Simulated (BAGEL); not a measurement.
# C2H3FO (SMILES FC1CO1): PBE0/def2-SVPD (density fitting with qzvpp-jkfit)

What is the energy change on altering one bond length of C2H3FO at PBE0/def2-SVPD (density fitting with qzvpp-jkfit)? 

Program for the calculation: BAGEL 1.2.2.

6 further runs of the same task are left out: 5 that didn't finish, 1 set aside as unsound or not needed.

**1. The system as given**

C2H3FO: 7 atoms, total charge 0, spin state singlet. As SMILES, `FC1CO1`. The shape is that of a PBE0-D4/def2-TZVP optimisation.

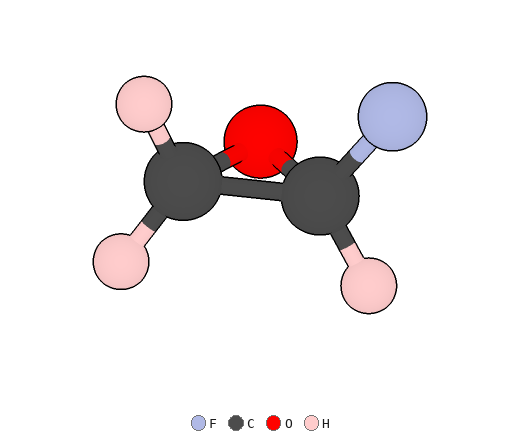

Viewed from a chosen angle; fluorine light blue, carbon dark grey, oxygen red, hydrogen pink.

**2. A single-point energy at PBE0/def2-SVPD (density fitting with qzvpp-jkfit)**

Input file job.json:

```json
{ "bagel": [

{
  "title": "molecule",
  "basis": "def2-svpd.json",
  "df_basis": "qzvpp-jkfit",
  "angstrom": "true",
  "geometry": [
    { "atom": "F", "xyz": [      -1.230100,      -1.269700,      -0.057100 ] },
    { "atom": "C", "xyz": [      -0.627800,      -0.077500,      -0.262000 ] },
    { "atom": "C", "xyz": [       0.671400,       0.163600,       0.333400 ] },
    { "atom": "O", "xyz": [       0.484900,      -0.107900,      -1.067700 ] },
    { "atom": "H", "xyz": [      -1.366000,       0.696000,      -0.457000 ] },
    { "atom": "H", "xyz": [       0.995700,       1.172200,       0.572500 ] },
    { "atom": "H", "xyz": [       1.133100,      -0.644700,       0.892200 ] }
  ]
},

{ "title": "ks", "xc_func": "pbe0", "charge": 0 },

{ "title": "print", "file": "orbitals.molden", "orbitals": "true" }

]}
```

The basis set def2-SVPD is read from a file made from the Basis Set Exchange's data (not shown).

On the command line:

```console
BAGEL_NUM_THREADS=1 BAGEL job.json > job.out
```

Log:

```text
* using 1 threads per process

  ===============================================================
  ===============================================================

  *** Geometry ***

  { "atom" : "F", "xyz" : [     -2.324552,     -2.399385,     -0.107903 ] },
  { "atom" : "C", "xyz" : [     -1.186370,     -0.146454,     -0.495108 ] },
  { "atom" : "C", "xyz" : [      1.268762,      0.309159,      0.630035 ] },
  { "atom" : "O", "xyz" : [      0.916328,     -0.203901,     -2.017661 ] },
  { "atom" : "H", "xyz" : [     -2.581366,      1.315249,     -0.863605 ] },
  { "atom" : "H", "xyz" : [      1.881600,      2.215137,      1.081868 ] },
  { "atom" : "H", "xyz" : [      2.141249,     -1.218306,      1.686014 ] },

  Number of auxiliary basis functions:      358

  Since a DF basis is specified, we compute 2- and 3-index integrals:
    o Being stored without compression. Storage requirement is 0.035 GB

  Number of basis functions:      110
  Number of electrons      :       32

    * METHOD: MOLECULE                             0.13

  *** Kohn-Sham DFT ***

    * Removing 13065 points whose weight is below 1.00e-10
    * Grid points: 91277

  === Nuclear Repulsion ===
   124.0947693022

       - DIIS with orbital gradients will be used.

  === KS iteration (pbe0 / def2-svpd.json) ===
      0       -223.97212484          0.11509774           0.31
      1       -184.87662230          0.18846743           0.31
      2       -224.34786900          0.15121569           0.31
      3       -251.22526594          0.05207816           0.31
      4       -252.36944313          0.02221887           0.31
      5       -252.53750887          0.01057686           0.31
      6       -252.58702068          0.00440328           0.32
      7       -252.59245646          0.00253839           0.32
      8       -252.59489010          0.00102848           0.32
      9       -252.59529700          0.00038433           0.32
     10       -252.59537239          0.00003518           0.31
     11       -252.59537299          0.00000707           0.31
     12       -252.59537300          0.00000535           0.31
     13       -252.59537302          0.00000072           0.32
     14       -252.59537302          0.00000067           0.32
     15       -252.59537302          0.00000014           0.31
     16       -252.59537302          0.00000008           0.31
     17       -252.59537302          0.00000001           0.31
     18       -252.59537302          0.00000000           0.31
    * SCF iteration converged.

    * Permanent dipole moment:
           (   -0.089622,    -0.671722,    -0.593047) a.u.

    * METHOD: KS                                   6.38

    * METHOD: PRINT                                0.02

  ===============================================================
```

Wall time 6.9 s (1 thread of Arm Neoverse V2, shared host); peak memory 0.45 GiB.

**3. The distorted shape**

Input file calc.json:

```json
{ "bagel": [

{
  "title": "molecule",
  "basis": "def2-svpd.json",
  "df_basis": "qzvpp-jkfit",
  "angstrom": "true",
  "geometry": [
    { "atom": "F", "xyz": [      -1.711943,      -2.223467,       0.106821 ] },
    { "atom": "C", "xyz": [      -0.627800,      -0.077500,      -0.262000 ] },
    { "atom": "C", "xyz": [       0.671400,       0.163600,       0.333400 ] },
    { "atom": "O", "xyz": [       0.484900,      -0.107900,      -1.067700 ] },
    { "atom": "H", "xyz": [      -1.366000,       0.696000,      -0.457000 ] },
    { "atom": "H", "xyz": [       0.995700,       1.172200,       0.572500 ] },
    { "atom": "H", "xyz": [       1.133100,      -0.644700,       0.892200 ] }
  ]
},

{
  "title": "ks",
  "xc_func": "pbe0"
},

{
  "title": "print",
  "file": "orbitals.molden",
  "orbitals": "true"
}

]}
```

The basis set def2-SVPD is read from a file made from the Basis Set Exchange's data (not shown).

On the command line:

```console
BAGEL_NUM_THREADS=1 BAGEL calc.json > calc.out
```

Log:

```text
* using 1 threads per process

  ===============================================================
  ===============================================================

  *** Geometry ***

  { "atom" : "F", "xyz" : [     -3.235103,     -4.201744,      0.201862 ] },
  { "atom" : "C", "xyz" : [     -1.186370,     -0.146454,     -0.495108 ] },
  { "atom" : "C", "xyz" : [      1.268762,      0.309159,      0.630035 ] },
  { "atom" : "O", "xyz" : [      0.916328,     -0.203901,     -2.017661 ] },
  { "atom" : "H", "xyz" : [     -2.581366,      1.315249,     -0.863605 ] },
  { "atom" : "H", "xyz" : [      1.881600,      2.215137,      1.081868 ] },
  { "atom" : "H", "xyz" : [      2.141249,     -1.218306,      1.686014 ] },

  Number of auxiliary basis functions:      358

  Since a DF basis is specified, we compute 2- and 3-index integrals:
    o Being stored without compression. Storage requirement is 0.035 GB

  Number of basis functions:      110
  Number of electrons      :       32

    * METHOD: MOLECULE                             0.13

  *** Kohn-Sham DFT ***

    * Removing 11849 points whose weight is below 1.00e-10
    * Grid points: 92493

  === Nuclear Repulsion ===
   104.9369094952

       - DIIS with orbital gradients will be used.

  === KS iteration (pbe0 / def2-svpd.json) ===
      0       -226.11540225          0.11459958           0.31
      1       -190.95422363          0.15822201           0.31
      2       -226.14929649          0.12164213           0.30
      3       -250.58140598          0.05636724           0.30
      4       -251.45175801          0.04152127           0.31
      5       -251.93212017          0.02404436           0.31
      6       -252.41771130          0.00629466           0.31
      7       -252.43900846          0.00183890           0.32
      8       -252.43930873          0.00172413           0.31
      9       -252.44066159          0.00047620           0.31
     10       -252.44075963          0.00007682           0.31
     11       -252.44076133          0.00006295           0.31
     12       -252.44076264          0.00004310           0.31
     13       -252.44076379          0.00000632           0.32
     14       -252.44076383          0.00000122           0.31
     15       -252.44076384          0.00000052           0.31
     16       -252.44076384          0.00000042           0.32
     17       -252.44076384          0.00000026           0.31
     18       -252.44076384          0.00000013           0.31
     19       -252.44076384          0.00000005           0.32
     20       -252.44076384          0.00000002           0.32
     21       -252.44076384          0.00000000           0.32
    * SCF iteration converged.

    * Permanent dipole moment:
           (   -1.271389,    -2.279199,    -0.255149) a.u.

    * METHOD: KS                                   7.30

    * METHOD: PRINT                                0.02

  ===============================================================
```

It took 7.8 s on 1 thread of Arm Neoverse V2, shared host; peak memory 0.46 GiB.

**4. What came out**

Level: PBE0/def2-SVPD (density fitting with qzvpp-jkfit).

| quantity | value |
| --- | --- |
| first shape: total energy | -252.59537 Eh |
| first shape: dipole moment | 2.29 D |
| first shape: HOMO energy | -8.83 eV |
| first shape: LUMO energy | 0.91 eV |
| first shape: HOMO–LUMO gap | 9.74 eV |
| distorted shape: total energy | -252.44076 Eh |
| distorted shape: dipole moment | 6.67 D |
| distorted shape: HOMO energy | -8.62 eV |
| distorted shape: LUMO energy | -4.56 eV |
| distorted shape: HOMO–LUMO gap | 4.06 eV |
| energy change with the F1–C2 bond stretched from 1.351 to 2.432 Å | 4.207 eV |

**Reading.** With the F1–C2 bond stretched from 1.351 to 2.432 Å the energy rises by 4.21 eV (406 kJ/mol). The first shape isn't relaxed at this level, so the change isn't measured from a minimum. A restricted reference can't describe the breaking bond well at this length.
